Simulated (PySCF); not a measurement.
## Electronic structure of C5H14O2Si2 (SMILES CO[SiH2][SiH2]C(C)(C)C=O) in real space

Input file:

```
{"job": {"kind": "nmr", "xc": "PBE0", "basis": "pcSseg-1"}, "charge": 0, "multiplicity": 1}
C      4.144386     0.453457     0.831882
O      2.754265     0.549554     0.790936
Si     1.694535    -0.527544     0.179706
Si    -0.200606     0.677189     0.683286
C     -1.699127    -0.092362    -0.305313
C     -1.372313    -0.064608    -1.796088
C     -2.994597     0.647728    -0.012173
C     -1.681276    -1.459428     0.229890
O     -0.859114    -2.304097    -0.051349
H      4.537972     1.378555     1.252692
H      4.553019     0.311999    -0.170660
H      4.454782    -0.388131     1.455479
H      1.974933    -0.735409    -1.253461
H      1.897356    -1.839113     0.808737
H     -0.290655     2.105675     0.318873
H     -0.621075     0.653979     2.098764
H     -2.247905    -0.359540    -2.374799
H     -1.073774     0.931789    -2.113320
H     -0.568577    -0.761923    -2.016355
H     -3.837981     0.168475    -0.509803
H     -2.928873     1.671980    -0.371666
H     -3.197628     0.674015     1.055918
H     -2.442499    -1.665256     1.010598
```

Command:

```sh
OMP_NUM_THREADS=1 python probes_run.py task.json out
```

Geometry: GFN2-xTB.

These are results of PBE0/pcSseg-1, SCF density, gas phase, non-relativistic in PySCF, not measurements.

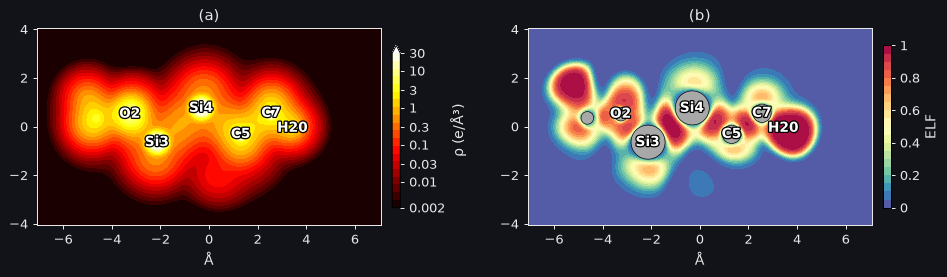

Figure 1. (a) total electron density; (b) ELF on the plane of atoms C5, C7 and H20. Grey discs cover the atomic cores in the ELF map.

### Interpret the plot.

Atoms in the plane: O, Si, C and H. Si–O (1.63 Å): ρ is about 1.1 e/Å³ halfway; the ELF peaks at about 0.85 between the atoms, as expected for a polar covalent bond. C–Si (1.95 Å): ρ is about 0.83 e/Å³ halfway; the ELF peaks at about 0.95 between the atoms (a shared electron pair). Si–Si (2.30 Å): the density is about 0.7 e/Å³ at the midpoint; the ELF peaks at about 1 between the atoms, as expected for a covalent bond. C–H (1.09 Å): ρ is about 2 e/Å³ halfway; the ELF climbs to about 1 towards the hydrogen, as it does in any bond to H; a covalent bond by its length. The ELF also peaks beside O2, away from the bonds: lone-pair regions.

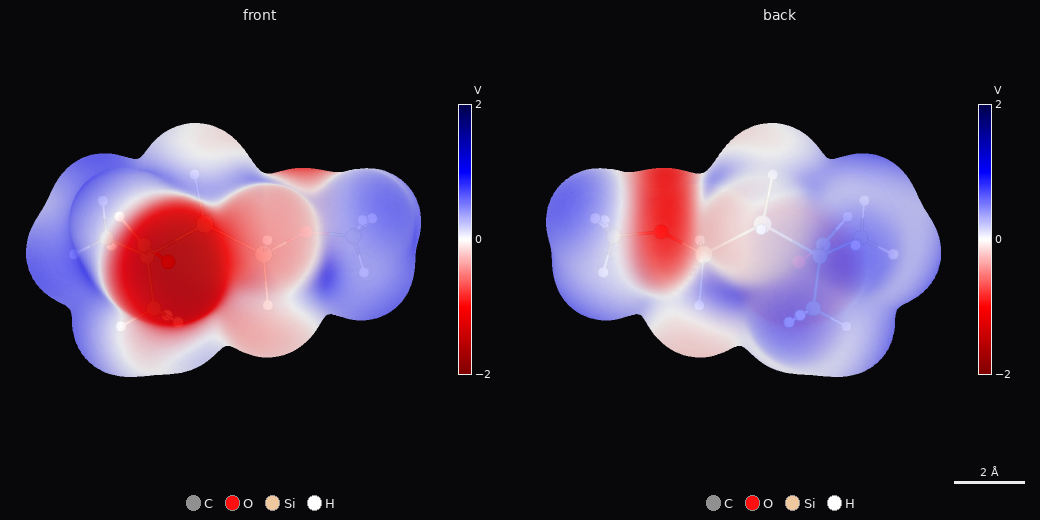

Figure 2. The electrostatic potential painted on the density surface at 0.001 e/bohr³, seen from the front and from behind; red is negative and blue positive.

### Where is the surface potential most negative and most positive?

The most negative region (about −1.5 V) lies over O9, the most positive (about +0.7 V) over Si3, C8 and H23. O9 is a likely acceptor of a hydrogen bond.

### How polar is the molecule by this calculation?

Its dipole moment is 1.66 D.

Cost: the PBE0/pcSseg-1 NMR shielding run behind this (23 atoms in its input) took 2.4 min of wall time on one thread of Intel Xeon at 2.7 GHz, with a peak memory of 1 GiB. The host was shared, so the time is rough.
